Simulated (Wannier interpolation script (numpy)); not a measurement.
# Spin Hall conductance of a buckled honeycomb sheet of GaAs

Buckled honeycomb sheet of GaAs, a = 4.043 Å in the plane, relaxed without spin–orbit coupling. The sum runs over 148 × 148 × 1 k-points of a Wannier model, built from a PBE run with spin–orbit coupling in Quantum ESPRESSO on 4 × 4 × 1 points, with Fermi occupations at 300 K. The spin points along the normal z, the current along x and the field along y; exchanging x and y turns the sign.

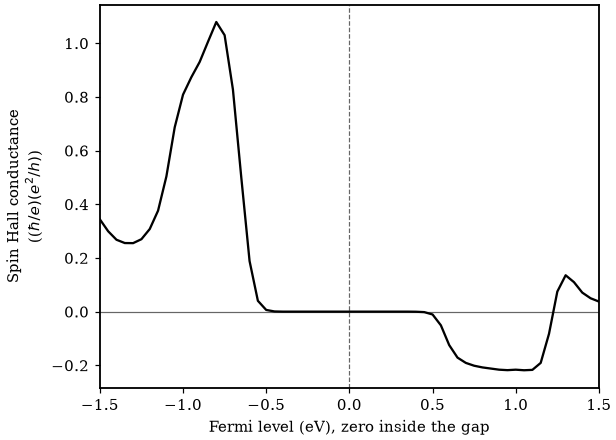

With the Fermi level in the gap the spin Hall conductance is practically zero. The curve lies farthest from zero at −0.80 eV, with 1.08 (ħ/e)(e²/h). The horizontal axis shifts the Fermi level through fixed bands, a rough stand-in for doping or alloying. This is the intrinsic part alone; skew scattering and side jump are left out. Whether such a sheet can be made isn't tested here.

Values given without a source come from calculations.

Wall times in the study that this comes from, which may hold more runs than are used here (PBE, spin-orbit, GaAs, 2 atoms, cutoff 966 eV), on shared hosts:

| program | run | k-mesh | hardware | wall time |
| --- | --- | --- | --- | --- |
| Quantum ESPRESSO's pw.x | SCF | 6×6×1 | 4 MPI ranks of Arm Neoverse V2 | 39 s |
| Quantum ESPRESSO's pw.x | states at fixed density | 4×4×1 | 4 MPI ranks of Arm Neoverse V2 | 2.9 min |
| Wannier interpolation script | sums over meshes up to 148×148×1 | 4×4×1 | 4 threads of Arm Neoverse V2 | 1.9 s |

Each time is that of one step. Some steps read the files of earlier runs, which need not all be listed here.
